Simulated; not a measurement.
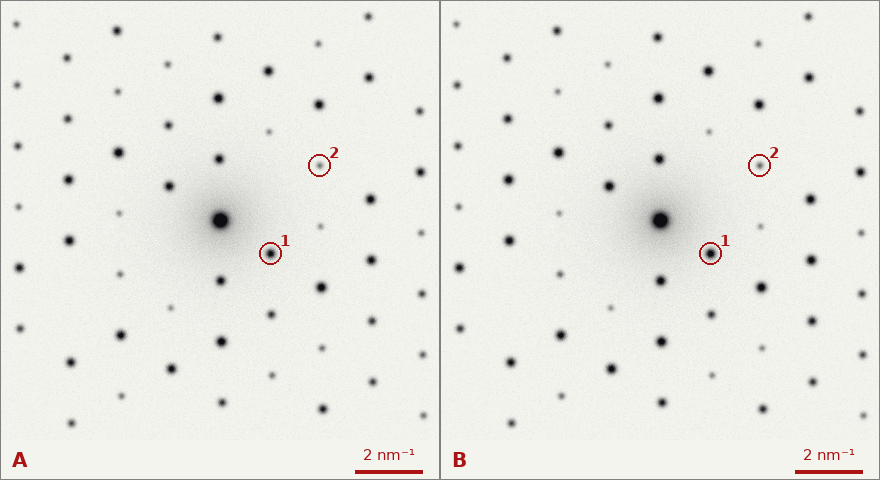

Kinematic electron diffraction patterns (300 kV, B = 0.5 Å², same scale) along [100] of the run's own cell, for the start and the end of one relaxation of LuCl4 with DFT, PAW plane waves, pbe. k mesh 6×6×6. The start is a generated model structure, and the relaxation ends in the nearest stationary point of its symmetry, not necessarily the ground state. Spot 1 is 0 -1 0 and spot 2 is 0 0 -2 in both.

Start structure:

```yaml
crystal:
  lattice:
    - [-4.15428, 4.15428, 3.65445]
    - [4.15428, -4.15428, 3.65445]
    - [4.15428, 4.15428, -3.65445]
  atoms:
    - { symbol: Cl, position: [0.36250, 0.79920, 0.56330] }
    - { symbol: Cl, position: [0.79920, 0.73590, 0.43670] }
    - { symbol: Cl, position: [0.73590, 0.79920, 0.93670] }
    - { symbol: Cl, position: [0.79920, 0.36250, 0.06330] }
    - { symbol: Cl, position: [0.63750, 0.20080, 0.43670] }
    - { symbol: Cl, position: [0.20080, 0.63750, 0.93670] }
    - { symbol: Cl, position: [0.26410, 0.20080, 0.06330] }
    - { symbol: Cl, position: [0.20080, 0.26410, 0.56330] }
    - { symbol: Lu, position: [0.87500, 0.12500, 0.75000] }
    - { symbol: Lu, position: [0.12500, 0.87500, 0.25000] }
```

**Which pattern belongs to the start structure, and which to the relaxed one?**

A is the start: its cell gives d(1) = 5.488 Å, d(2) = 2.938 Å and an angle of 62.2°. The spot positions hardly differ, so the intensities decide: those computed from the start structure match A, and B is the relaxed structure.

**Name reflections whose intensity changes strongly on relaxation.**

0 3 0 goes from 26 to 46 % of the strongest spot.

**Summarise the relaxation behind the change.**

The cell was held fixed; with the mean shift removed, the atoms moved by up to 0.07 Å relative to the cell; the space group stayed I4_1/amd (No. 141); the free energy fell by 10 meV an atom.

Timing: the run behind this (10 atoms in its input) took 8.9 min of wall time on 2 threads of AMD EPYC 7571. Command: `dft run input.yaml --threads 2 --pin off --max-ram 3584MiB --backend cpu --events-out ev --progress --plain --runs-dir out`. The host was shared, so the time is rough. The program was a development build.
